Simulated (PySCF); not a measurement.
## C5H3F3: NMR shielding calculation

System: C5H3F3, SMILES FC(F)(F)C=C1C=C1.
Method: GIAO BHandHLYP/cc-pVDZ NMR shielding, non-relativistic, IEF-PCM cyclohexane (PySCF 2.14.0).

The geometry comes from this level: GFN2-xTB. It belongs to a series of runs on one base structure; here: solvent cyclohexane; BHandHLYP/cc-pVDZ. Figures and captions count atoms from 1; the log counts them from 0 in places.

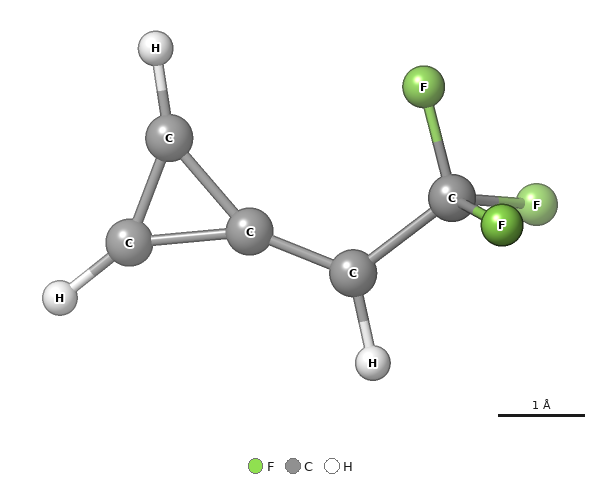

Figure 1. The structure (ball-and-stick view, seen at a tilt).

### Input
```
{"job": {"kind": "nmr", "xc": "BHandHLYP", "basis": "cc-pVDZ", "solvent": "cyclohexane", "pop": false}, "charge": 0, "multiplicity": 1}
F     -2.534840     0.193839    -0.568518
C     -1.701748     0.060053     0.485997
F     -2.444976    -0.516573     1.455246
F     -1.433596     1.305395     0.911381
C     -0.480080    -0.721902     0.157280
C      0.725725    -0.208109     0.288313
C      1.622960     0.866507     0.630057
C      2.160836    -0.269782     0.205749
H     -0.659090    -1.725153    -0.190706
H      1.729663     1.864760     0.977709
H      3.020570    -0.846367    -0.034653
```

The first line tells a small driver script what to run in PySCF; the rest is the geometry in Å.

Launch command:
```bash
OMP_NUM_THREADS=1 python <driver script> task.json out
```

### What the program printed
```
coarse grid: 10552 points
cycle   1  E = -491.3982060617  dE =  1.777e+00  |g| = 9.071e-01  |ddm| = 6.241e+00
cycle   2  E = -491.4060976707  dE = -7.892e-03  |g| = 9.562e-01  |ddm| = 2.597e+00
cycle   3  E = -491.5525891177  dE = -1.465e-01  |g| = 5.470e-02  |ddm| = 1.272e+00
cycle   4  E = -491.5530369574  dE = -4.478e-04  |g| = 3.495e-02  |ddm| = 1.387e-01
cycle   5  E = -491.5533470437  dE = -3.101e-04  |g| = 6.008e-03  |ddm| = 6.251e-02
cycle   6  E = -491.5533556870  dE = -8.643e-06  |g| = 1.381e-03  |ddm| = 1.195e-02
final grid: 106968 points
cycle   7  E = -491.5602840023  dE = -1.276e-05  |g| = 2.820e-03  |ddm| = 2.286e-02
cycle   8  E = -491.5602841436  dE = -1.413e-07  |g| = 2.878e-03  |ddm| = 7.352e-03
cycle   9  E = -491.5602855086  dE = -1.365e-06  |g| = 1.939e-04  |ddm| = 3.750e-03
cycle  10  E = -491.5602855158  dE = -7.130e-09  |g| = 1.085e-04  |ddm| = 5.560e-04
cycle  11  E = -491.5602855192  dE = -3.395e-09  |g| = 2.799e-05  |ddm| = 2.116e-04
cycle  12  E = -491.5602855193  dE = -1.883e-10  |g| = 5.035e-06  |ddm| = 5.233e-05
```

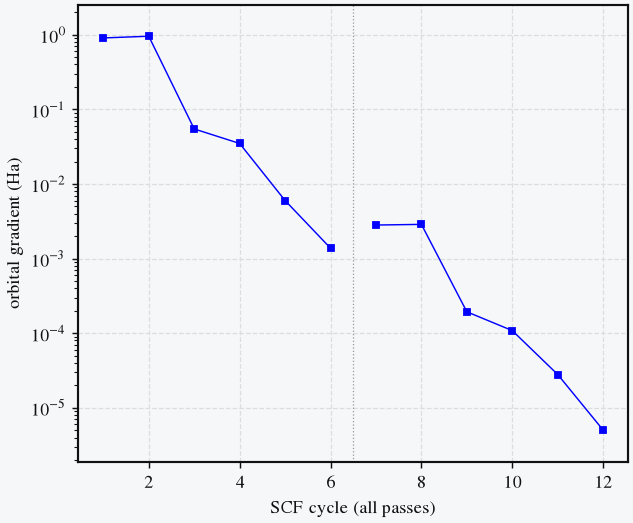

Figure 2. Convergence of the self-consistent field: orbital gradient against the SCF cycle. The dotted line marks the change from a coarse to the final integration grid. The first 6 cycles use a coarse grid, the final grid takes over at cycle 7, and the field converges after 12 cycles in all.

```
converged SCF energy = -491.5602855193

GIAO shielding tensors (ppm)
atom      isotropic    diamagn.    paramagn.     s11        s22        s33       span
  0 F      276.673     472.145    -195.473    194.017    271.565    364.436    170.419
  1 C       72.287     246.694    -174.407     66.806     70.897     79.158     12.352
  2 F      276.508     469.781    -193.273    193.794    271.328    364.402    170.608
  3 F      298.472     478.054    -179.582    218.456    303.588    373.372    154.916
  4 C      128.438     264.011    -135.573     76.559    141.050    167.705     91.146
  5 C       75.586     248.384    -172.798    -41.643     37.575    230.824    272.467
  6 C       62.699     257.912    -195.213    -49.081     31.012    206.164    255.245
  7 C       67.665     258.554    -190.889    -45.725     41.357    207.363    253.089
  8 H       27.683      32.824      -5.140     23.856     28.801     30.393      6.537
  9 H       23.422      31.600      -8.178     21.163     23.860     25.242      4.079
 10 H       23.798      31.193      -7.394     22.103     24.557     24.734      2.631
```

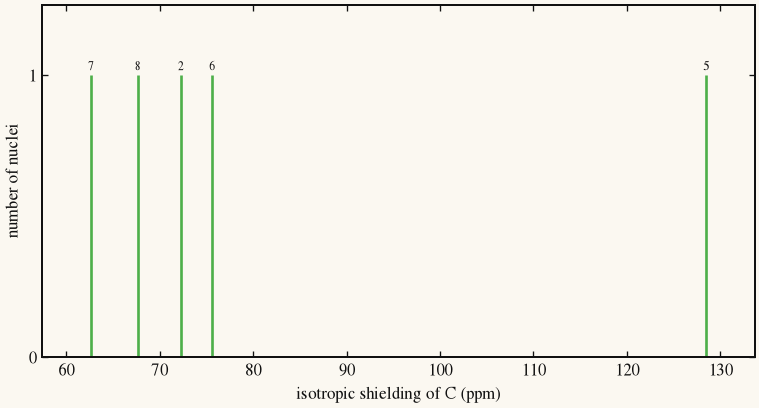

Figure 3. Isotropic shieldings of the carbon nuclei in this fixed geometry, labelled by atom number; shielding grows to the right, so chemical shift grows to the left. The least shielded is C7 (62.7 ppm), the most shielded C5 (128.4 ppm).

### Results in brief

| quantity | value |
| --- | --- |
| outcome | converged |
| total energy | −491.560286 hartree |
| HOMO | −7.63 eV |
| LUMO | 0.46 eV |
| dipole moment | 5.30 D |
| isotropic shielding, F | 276.5 to 298.5 ppm |
| isotropic shielding, C | 62.7 to 128.4 ppm |
| isotropic shielding, H | 23.4 to 27.7 ppm |
| hardware | 1 CPU thread, shared host |
| wall time | 10 s |
| peak memory | 0.7 GiB |

### Remarks

Settings chosen away from the usual ones: solvent cyclohexane; BHandHLYP/cc-pVDZ.

Hardware used: one thread of Arm Neoverse V1. The machine was shared with other jobs.
